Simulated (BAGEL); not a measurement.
# UHF/3-21G (density fitting with qzvpp-jkfit) run of GeH2Br (SMILES [GeH2][Br])

What is the vertical electron affinity of GeH2Br at UHF/3-21G (density fitting with qzvpp-jkfit)? 

The results are computed with BAGEL 1.2.2.

1 further run of the same task is left out (set aside as unsound or not needed).

### Step 1. The molecule

GeH2Br: 4 atoms, total charge 0, spin state doublet. As SMILES, `[GeH2][Br]`. The shape is that of a PBE0-D4/def2-TZVP optimisation.

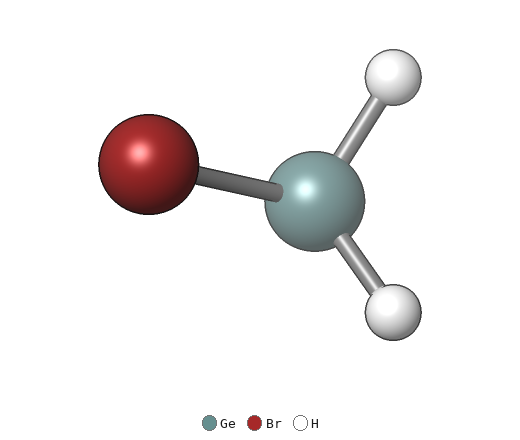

Viewed from a chosen angle; germanium teal, bromine red, hydrogen white.

### Step 2. The energy at UHF/3-21G (density fitting with qzvpp-jkfit)

input.json

```json
{ "bagel" : [

{
  "title" : "molecule",
  "basis" : "3-21g",
  "df_basis" : "qzvpp-jkfit",
  "angstrom" : "true",
  "geometry" : [
    { "atom" : "Ge", "xyz" : [    0.070100,   -0.433600,   -0.287800 ] },
    { "atom" : "Br", "xyz" : [    1.030500,    0.294100,    1.680700 ] },
    { "atom" : "H", "xyz" : [   -1.452500,   -0.535300,   -0.040300 ] },
    { "atom" : "H", "xyz" : [    0.407400,    0.614600,   -1.372800 ] }
  ]
},
{
  "title" : "uhf",
  "nopen" : 1
},
{
  "title" : "print",
  "file" : "orbitals.molden",
  "orbitals" : "true"
}

]}
```

Run with:

```console
$ BAGEL_NUM_THREADS=1 BAGEL input.json > input.out
```

What it wrote:

```text
* using 1 threads per process

  ===============================================================
  ===============================================================

  *** Geometry ***

  { "atom" : "Ge", "xyz" : [      0.132470,     -0.819385,     -0.543863 ] },
  { "atom" : "Br", "xyz" : [      1.947363,      0.555768,      3.176063 ] },
  { "atom" : "H", "xyz" : [     -2.744827,     -1.011570,     -0.076156 ] },
  { "atom" : "H", "xyz" : [      0.769874,      1.161426,     -2.594216 ] },

  Number of auxiliary basis functions:      568

  Since a DF basis is specified, we compute 2- and 3-index integrals:
    o Being stored without compression. Storage requirement is 0.010 GB

  Number of basis functions:       48
  Number of electrons      :       69

    * METHOD: MOLECULE                             0.20

  *** Open-shell HF ***

  === Nuclear Repulsion ===
   290.7302697315

      * DIIS with orbital gradients will be used.

  === UHF iteration (3-21g) ===
      0      -4626.49542619          0.01330306           0.10
      1      -4626.52941657          0.00433084           0.10
      2      -4626.53271770          0.00144116           0.10
      3      -4626.53320144          0.00059961           0.10
      4      -4626.53337467          0.00014096           0.10
      5      -4626.53340504          0.00003244           0.10
      6      -4626.53341094          0.00001120           0.10
      7      -4626.53341229          0.00000612           0.10
      8      -4626.53341270          0.00000280           0.10
      9      -4626.53341277          0.00000047           0.10
     10      -4626.53341277          0.00000021           0.10
     11      -4626.53341277          0.00000007           0.10
     12      -4626.53341277          0.00000002           0.10
     13      -4626.53341277          0.00000001           0.10
     14      -4626.53341277          0.00000000           0.10
    * SCF iteration converged.

    * S^2 (UHF) is 0.7525

    * Permanent dipole moment:
           (    0.389323,     0.418408,     0.904571) a.u.

    * METHOD: UHF                                  1.64

    * METHOD: PRINT                                0.00

  ===============================================================
```

Run time: 2 s. Hardware: 1 thread of Arm Neoverse V2, shared host; peak memory 0.094 GiB.

### Step 3. The singlet anion

job.json

```json
{ "bagel": [

{
  "title": "molecule",
  "basis": "3-21g",
  "df_basis": "qzvpp-jkfit",
  "angstrom": true,
  "geometry": [
    { "atom": "Ge", "xyz": [       0.070100,      -0.433600,      -0.287800 ] },
    { "atom": "Br", "xyz": [       1.030500,       0.294100,       1.680700 ] },
    { "atom": "H", "xyz": [      -1.452500,      -0.535300,      -0.040300 ] },
    { "atom": "H", "xyz": [       0.407400,       0.614600,      -1.372800 ] }
  ]
},

{
  "title": "hf",
  "charge": -1
},

{
  "title": "print",
  "file": "orbitals.molden",
  "orbitals": true
}

]}
```

Run with:

```console
$ BAGEL_NUM_THREADS=1 BAGEL job.json > job.out
```

What it wrote:

```text
* using 1 threads per process

  ===============================================================
  ===============================================================

  *** Geometry ***

  { "atom" : "Ge", "xyz" : [      0.132470,     -0.819385,     -0.543863 ] },
  { "atom" : "Br", "xyz" : [      1.947363,      0.555768,      3.176063 ] },
  { "atom" : "H", "xyz" : [     -2.744827,     -1.011570,     -0.076156 ] },
  { "atom" : "H", "xyz" : [      0.769874,      1.161426,     -2.594216 ] },

  Number of auxiliary basis functions:      568

  Since a DF basis is specified, we compute 2- and 3-index integrals:
    o Being stored without compression. Storage requirement is 0.010 GB

  Number of basis functions:       48
  Number of electrons      :       69

    * METHOD: MOLECULE                             0.20

  *** RHF ***

  === Nuclear Repulsion ===
   290.7302697315

      * DIIS with orbital gradients will be used.

  === RHF iteration (3-21g) ===
      0      -4626.52748075          0.00487464           0.05
      1      -4626.54593164          0.00125381           0.05
      2      -4626.54744209          0.00041137           0.05
      3      -4626.54774368          0.00013895           0.05
      4      -4626.54779433          0.00003579           0.05
      5      -4626.54779705          0.00000884           0.05
      6      -4626.54779720          0.00000299           0.05
      7      -4626.54779722          0.00000047           0.05
      8      -4626.54779722          0.00000011           0.05
      9      -4626.54779722          0.00000003           0.05
     10      -4626.54779722          0.00000001           0.05
     11      -4626.54779722          0.00000000           0.05
    * SCF iteration converged.

    * Permanent dipole moment:
           (    0.007253,    -0.762240,    -0.647536) a.u.

    * METHOD: HF                                   0.74

    * METHOD: PRINT                                0.00

  ===============================================================
```

Run time: 1.1 s. Hardware: 1 thread of Arm Neoverse V2, shared host; peak memory 0.095 GiB.

### Step 4. Outcome

Level: UHF/3-21G (density fitting with qzvpp-jkfit).

| quantity | value |
| --- | --- |
| doublet GeH2Br: total energy | -4626.53341 Eh |
| doublet GeH2Br: dipole moment | 2.72 D |
| doublet GeH2Br: ⟨S²⟩ | 0.752 |
| singlet anion: total energy | -4626.54780 Eh |
| singlet anion: HOMO energy | -1.01 eV |
| singlet anion: LUMO energy | 8.85 eV |
| singlet anion: HOMO–LUMO gap (to an unbound level, set by the basis) | 9.86 eV |
| vertical electron affinity (to the singlet anion) | 0.391 eV |

In words: At fixed nuclei the extra electron is bound by 0.39 eV (37.8 kJ/mol). The basis has no diffuse functions, so the error can be as large as this value.
